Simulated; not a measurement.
# Calculations on BH$_{2}$OCl

**1. Relaxation**

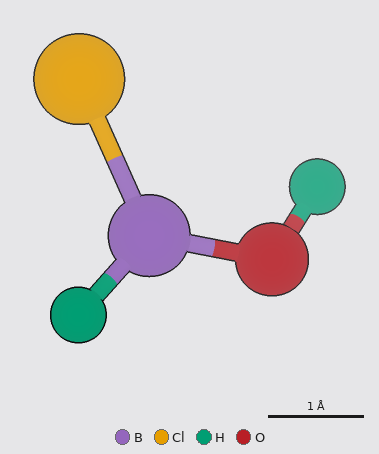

Starting structure of BH2OCl. The picture is a ball-and-stick view, seen at a tilt.

The run was meant to prepare an end point of a later path (reaction) calculation, from a guessed geometry; whether the relaxed structure still is that end point isn't judged here.

Computed with RKS PBE0/cc-pVDZ.

The input:
```yaml
crystal:
  periodic: [false, false, false]
  atoms:
    - { symbol: B, position_ang: [0.295667, -0.068327, -0.073517] }
    - { symbol: Cl, position_ang: [0.517764, -0.157763, 1.736445] }
    - { symbol: H, position_ang: [1.272073, 0.203477, -0.699787] }
    - { symbol: O, position_ang: [-0.887423, -0.294353, -0.656264] }
    - { symbol: H, position_ang: [-1.583182, -0.529734, -0.026378] }
basis:
  gaussian: { orbitals: cc-pVDZ }
hamiltonian:
  xc: pbe0
relax:
  f_tol: 0.03
  max_steps: 50
output:
  orbitals: {}
```

Launched with:
```bash
dft run input.yaml --threads 1 --pin off --max-ram 2048MiB --backend cpu --events-out ev --progress --plain --runs-dir out
```

Where does the relaxation end?

Answer. After 4 geometry steps the energy has fallen by 0.034 eV. The largest force component goes from 1 to 0.027 eV/Å. The atom that moves furthest after the best rigid fit is Cl2 (0.047 Å). Largest moves by element: Cl 0.047 Å, H 0.026 Å, B 0.025 Å, O 0.021 Å. Some distances before and after: B1–Cl2 1.826 → 1.776 Å, B1–H3 1.191 → 1.199 Å, B1–O4 1.338 → 1.342 Å. Bond angles that change, for instance: Cl2–B1–H3 115.6° → 119.5°, H3–B1–O4 122.3° → 119.8°. Cost: 7 s on 1 thread of Arm Neoverse V2, with other jobs on the host, peak memory 0.12 GiB.

History of the run:

| step | E − E(0), eV | largest force component, eV/Å |
| --- | --- | --- |
| 0 | 0.0000 | 1.0427 |
| 1 | -0.0241 | 0.6798 |
| 2 | -0.0290 | 0.2759 |
| 3 | -0.0326 | 0.1084 |
| 4 | -0.0335 | 0.0267 |

Final geometry:

```xyz
5

B     0.3109   -0.0679   -0.0537
Cl    0.4789   -0.1667    1.7117
H     1.2660    0.2087   -0.7241
O    -0.8717   -0.3016   -0.6436
H    -1.5693   -0.5192   -0.0100
```

**2. Relaxation**

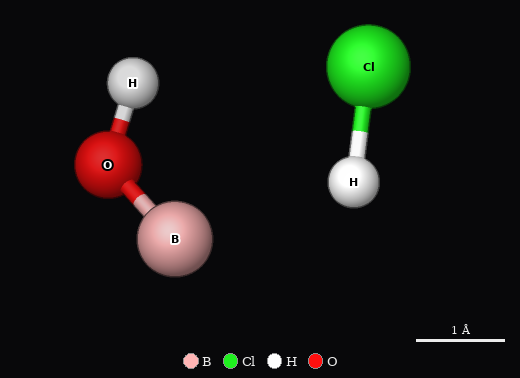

Starting structure of BH$_{2}$OCl. The picture is a ball-and-stick view, seen at a tilt.

The run was meant to prepare an end point of a later path (reaction) calculation, from a guessed geometry; whether the relaxed structure still is that end point isn't judged here.

Method: RKS PBE0/cc-pVDZ.

Input file:
```yaml
crystal:
  periodic: [false, false, false]
  atoms:
    - { symbol: B, position_ang: [-0.279661, 0.293142, -1.045569] }
    - { symbol: Cl, position_ang: [1.228439, -0.420081, 1.532511] }
    - { symbol: H, position_ang: [1.59113, 0.242492, 0.428114] }
    - { symbol: O, position_ang: [-1.420115, -0.258216, -0.745968] }
    - { symbol: H, position_ang: [-1.504893, -0.704037, 0.111413] }
basis:
  gaussian: { orbitals: cc-pVDZ }
hamiltonian:
  xc: pbe0
relax:
  f_tol: 0.03
  max_steps: 50
output:
  orbitals: {}
```

Launched with:
```bash
dft run input.yaml --threads 1 --pin off --max-ram 2048MiB --backend cpu --events-out ev --progress --plain --runs-dir out
```

Question: What does the optimiser find from here?

Answer: The atom that moves furthest after the best rigid fit is Cl2 (1.23 Å). By element the largest moves are Cl 1.23 Å, H 1.03 Å, B 0.77 Å, O 0.27 Å. Among the contacts that change: B1–O4 1.302 → 1.293 Å. Bond angles that change, for instance: B1–O4–H5 118.3° → 122.2°. The energy falls by 0.206 eV in 12 accepted moves (13 points after the start). Largest force component: 0.65 eV/Å at the start, 0.027 eV/Å at the end. The line search rejected the trial step at point 9 of the run, counted from 0. Cost: 17 s on 1 thread of Arm Neoverse V2, on a shared host, peak memory 0.12 GiB.

History of the run:

```json
{"step": "0", "E − E(0), eV": "0.0000", "largest force component, eV/Å": "0.6458", "note": ""}
{"step": "1", "E − E(0), eV": "-0.0246", "largest force component, eV/Å": "1.2754", "note": ""}
{"step": "2", "E − E(0), eV": "-0.0828", "largest force component, eV/Å": "1.0767", "note": ""}
{"step": "3", "E − E(0), eV": "-0.0866", "largest force component, eV/Å": "1.5071", "note": ""}
{"step": "4", "E − E(0), eV": "-0.1039", "largest force component, eV/Å": "0.8019", "note": ""}
{"step": "5", "E − E(0), eV": "-0.1618", "largest force component, eV/Å": "0.1851", "note": ""}
{"step": "6", "E − E(0), eV": "-0.1663", "largest force component, eV/Å": "0.5152", "note": ""}
{"step": "7", "E − E(0), eV": "-0.1865", "largest force component, eV/Å": "0.1975", "note": ""}
{"step": "8", "E − E(0), eV": "-0.1932", "largest force component, eV/Å": "0.2460", "note": ""}
{"step": "9", "E − E(0), eV": "-0.1920", "largest force component, eV/Å": "0.4119", "note": "rejected"}
{"step": "10", "E − E(0), eV": "-0.1996", "largest force component, eV/Å": "0.1058", "note": ""}
{"step": "11", "E − E(0), eV": "-0.2000", "largest force component, eV/Å": "0.3860", "note": ""}
{"step": "12", "E − E(0), eV": "-0.2053", "largest force component, eV/Å": "0.1099", "note": ""}
{"step": "13", "E − E(0), eV": "-0.2056", "largest force component, eV/Å": "0.0269", "note": ""}
```

Final geometry:

```xyz
5

B    -0.3518   -0.0619   -0.3670
Cl    2.3836   -0.0034    1.5185
H     1.3082   -0.0001    0.7238
O    -1.4811   -0.1625   -0.9894
H    -2.2440   -0.6188   -0.6053
```

The end point in the same view:

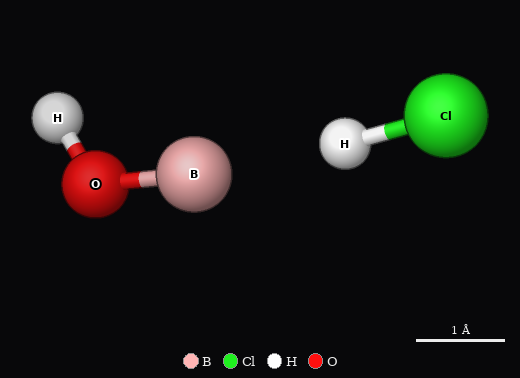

Limits of the set-up: the start holds two separate molecules, 2.4 Å apart at their closest, whose relative position is a soft coordinate and is computed without a dispersion correction.

**3. Path**

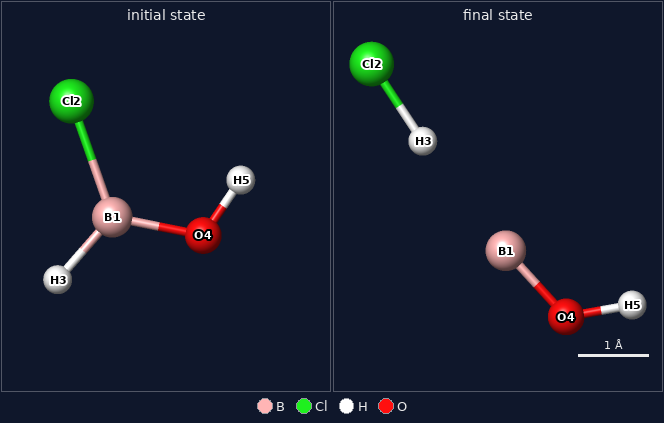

The two relaxed end points of a path for BH$_{2}$OCl. A ball-and-stick model, seen at a tilt.

Theory: RKS PBE0/cc-pVDZ.

Settings: 7 movable images; climbing image; force threshold 0.05 eV/Å; iteration limit 60.

Start:
```xyz
5

B     0.3109   -0.0679   -0.0537
Cl    0.4790   -0.1669    1.7117
H     1.2660    0.2089   -0.7241
O    -0.8718   -0.3015   -0.6436
H    -1.5692   -0.5192   -0.0099
```

End:
```xyz
5

B    -0.2925   -0.1832   -0.4123
Cl    2.2280    0.2467    1.7099
H     1.2458    0.0848    0.8170
O    -1.3582   -0.3811   -1.1179
H    -2.2081   -0.6139   -0.7161
```

Question: Predict the minimum-energy path and its barrier.

Answer: Forward barrier 3.50 eV, backward barrier 0.12 eV, with image 4 at the top; the reaction energy is +3.38 eV. Breaking: B1–Cl2 (1.78 → 2.67 at the top → 3.32 Å), B1–H3 (1.20 → 1.40 at the top → 1.99 Å). Forming: Cl2–H3 (2.59 → 1.55 at the top → 1.34 Å). The band converged in 16 iterations, with a climbing image at the top. At the top, the vibrational analysis gives one imaginary mode (419i cm⁻¹), as a transition state must have.

Energies of the converged images:

```json
{"image": "0", "path (Å)": "0.00", "E (eV)": "0.000"}
{"image": "1", "path (Å)": "0.36", "E (eV)": "0.485"}
{"image": "2", "path (Å)": "0.71", "E (eV)": "1.993"}
{"image": "3", "path (Å)": "1.07", "E (eV)": "3.220"}
{"image": "4", "path (Å)": "1.43", "E (eV)": "3.497"}
{"image": "5", "path (Å)": "1.90", "E (eV)": "3.444"}
{"image": "6", "path (Å)": "2.37", "E (eV)": "3.414"}
{"image": "7", "path (Å)": "2.85", "E (eV)": "3.391"}
{"image": "8", "path (Å)": "3.32", "E (eV)": "3.379"}
```

The geometry at the top of the path:

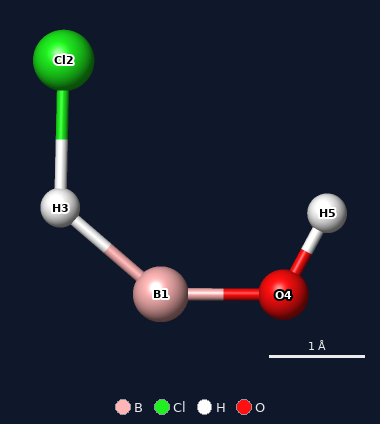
